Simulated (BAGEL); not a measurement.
# BH3 (SMILES B) at PBE0/def2-TZVPPD (density fitting with qzvpp-jkfit)

What is the energy change on altering one bond length of BH3 at PBE0/def2-TZVPPD (density fitting with qzvpp-jkfit)? 

The results are computed with BAGEL 1.2.2.

6 further runs of the same task are left out: 6 set aside as unsound or not needed. Runs told in other sessions of the task aren't counted.

## (1) The structure to begin with

The species is BH3 (4 atoms), meant as a singlet with charge 0. SMILES: `B`. Geometry: relaxed at PBE0-D4/def2-TZVP.

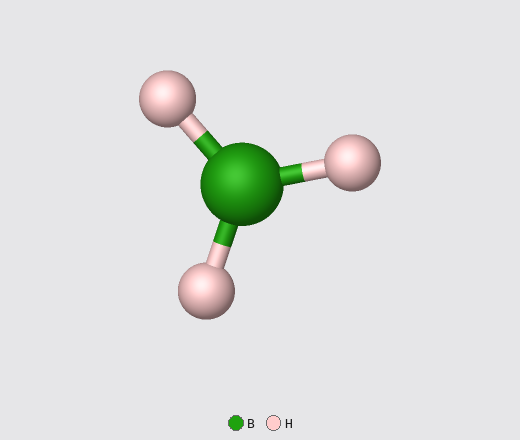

The structure, seen from a chosen angle (boron green, hydrogen pink).

## (2) A single-point energy at PBE0/def2-TZVPPD (density fitting with qzvpp-jkfit)

dft.json

```json
{ "bagel": [

{
  "title": "molecule",
  "basis": "def2-tzvppd.json",
  "df_basis": "qzvpp-jkfit",
  "angstrom": true,
  "geometry": [
    { "atom": "B", "xyz": [       0.013900,      -0.015100,      -0.005100 ] },
    { "atom": "H", "xyz": [       0.982200,       0.381700,       0.568800 ] },
    { "atom": "H", "xyz": [      -0.276200,      -1.171800,       0.043000 ] },
    { "atom": "H", "xyz": [      -0.664400,       0.744900,      -0.626900 ] }
  ]
},

{ "title": "ks", "xc_func": "pbe0" },

{ "title": "print", "file": "orbitals.molden", "orbitals": true }

]}
```

The basis set def2-TZVPPD is read from a file made from the Basis Set Exchange's data (not shown).

Command:

```sh
BAGEL_NUM_THREADS=1 BAGEL dft.json > dft.out
```

The program printed:

```text
* using 1 threads per process

  ===============================================================
  ===============================================================

  *** Geometry ***

  { "atom" : "B", "xyz" : [      0.026267,     -0.028535,     -0.009638 ] },
  { "atom" : "H", "xyz" : [      1.856089,      0.721308,      1.074876 ] },
  { "atom" : "H", "xyz" : [     -0.521942,     -2.214381,      0.081258 ] },
  { "atom" : "H", "xyz" : [     -1.255534,      1.407657,     -1.184669 ] },

  Number of auxiliary basis functions:      129

  Since a DF basis is specified, we compute 2- and 3-index integrals:
    o Being stored without compression. Storage requirement is 0.008 GB

  Number of basis functions:       88
  Number of electrons      :        8

    * METHOD: MOLECULE                             0.06

  *** Kohn-Sham DFT ***

    * Removing 4596 points whose weight is below 1.00e-10
    * Grid points: 55028

  === Nuclear Repulsion ===
     7.4188382348

       - DIIS with orbital gradients will be used.

  === KS iteration (pbe0 / def2-tzvppd.json) ===
      0        -20.72262937          0.10134080           0.15
      1        -24.55756808          0.08375400           0.15
      2        -25.79557718          0.05831529           0.16
      3        -26.56001323          0.00542886           0.16
      4        -26.56626445          0.00060416           0.22
      5        -26.56633749          0.00006133           0.17
      6        -26.56633835          0.00000094           0.16
      7        -26.56633835          0.00000018           0.16
      8        -26.56633835          0.00000003           0.15
      9        -26.56633835          0.00000001           0.16
    * SCF iteration converged.

    * Permanent dipole moment:
           (   -0.000024,     0.000011,     0.000061) a.u.

    * METHOD: KS                                   2.00

    * METHOD: PRINT                                0.02

  ===============================================================
```

It took 2.5 s on 1 thread of Intel Xeon Platinum 8259CL at 2.50GHz (Skylake/Cascade Lake), shared host; peak memory 0.24 GiB.

## (3) The distorted shape at the same level

input.json

```json
{ "bagel" : [

{
  "title" : "molecule",
  "basis" : "def2-tzvppd.json",
  "df_basis" : "qzvpp-jkfit",
  "angstrom" : true,
  "geometry" : [
    { "atom" : "B", "xyz" : [       0.158940,       0.563211,      -0.029148 ] },
    { "atom" : "H", "xyz" : [       1.127240,       0.960011,       0.544752 ] },
    { "atom" : "H", "xyz" : [      -0.276200,      -1.171800,       0.043000 ] },
    { "atom" : "H", "xyz" : [      -0.519360,       1.323211,      -0.650948 ] }
  ]
},

{ "title" : "ks", "xc_func" : "pbe0" },

{ "title" : "print", "file" : "orbitals.molden", "orbitals" : true }

]}
```

The basis set def2-TZVPPD is read from a file made from the Basis Set Exchange's data (not shown).

Command:

```sh
BAGEL_NUM_THREADS=1 BAGEL input.json > input.out
```

The program printed:

```text
* using 1 threads per process

  ===============================================================
  ===============================================================

  *** Geometry ***

  { "atom" : "B", "xyz" : [      0.300353,      1.064315,     -0.055082 ] },
  { "atom" : "H", "xyz" : [      2.130175,      1.814158,      1.029432 ] },
  { "atom" : "H", "xyz" : [     -0.521942,     -2.214381,      0.081258 ] },
  { "atom" : "H", "xyz" : [     -0.981448,      2.500506,     -1.230113 ] },

  Number of auxiliary basis functions:      129

  Since a DF basis is specified, we compute 2- and 3-index integrals:
    o Being stored without compression. Storage requirement is 0.008 GB

  Number of basis functions:       88
  Number of electrons      :        8

    * METHOD: MOLECULE                             0.05

  *** Kohn-Sham DFT ***

    * Removing 4051 points whose weight is below 1.00e-10
    * Grid points: 55573

  === Nuclear Repulsion ===
     6.5748026544

       - DIIS with orbital gradients will be used.

  === KS iteration (pbe0 / def2-tzvppd.json) ===
      0        -20.60566631          0.09183572           0.20
      1        -24.31602608          0.07397230           0.19
      2        -25.18206964          0.06197981           0.19
      3        -26.48525434          0.00744459           0.22
      4        -26.49808573          0.00082687           0.28
      5        -26.49821098          0.00024882           0.18
      6        -26.49822284          0.00007771           0.17
      7        -26.49822428          0.00000922           0.18
      8        -26.49822430          0.00000138           0.17
      9        -26.49822430          0.00000014           0.17
     10        -26.49822430          0.00000001           0.17
    * SCF iteration converged.

    * Permanent dipole moment:
           (   -0.090749,    -0.361791,     0.015084) a.u.

    * METHOD: KS                                   2.50

    * METHOD: PRINT                                0.02

  ===============================================================
```

Wall time 2.9 s (1 thread of Intel Xeon Platinum 8259CL at 2.50GHz (Skylake/Cascade Lake), shared host); peak memory 0.24 GiB.

## (4) Summary of results

At PBE0/def2-TZVPPD (density fitting with qzvpp-jkfit):

| quantity | value |
| --- | --- |
| first shape: total energy | -26.56634 Eh |
| first shape: dipole moment | 0.00 D |
| first shape: HOMO energy | -9.92 eV |
| first shape: LUMO energy | -1.96 eV |
| first shape: HOMO–LUMO gap | 7.96 eV |
| distorted shape: total energy | -26.49822 Eh |
| distorted shape: dipole moment | 0.95 D |
| distorted shape: HOMO energy | -8.34 eV |
| distorted shape: LUMO energy | -2.29 eV |
| distorted shape: HOMO–LUMO gap | 6.05 eV |
| energy change with the B1–H3 bond stretched from 1.193 to 1.790 Å | 1.853 eV |

In words: With the B1–H3 bond stretched from 1.193 to 1.790 Å the energy rises by 1.85 eV (43 kcal/mol).
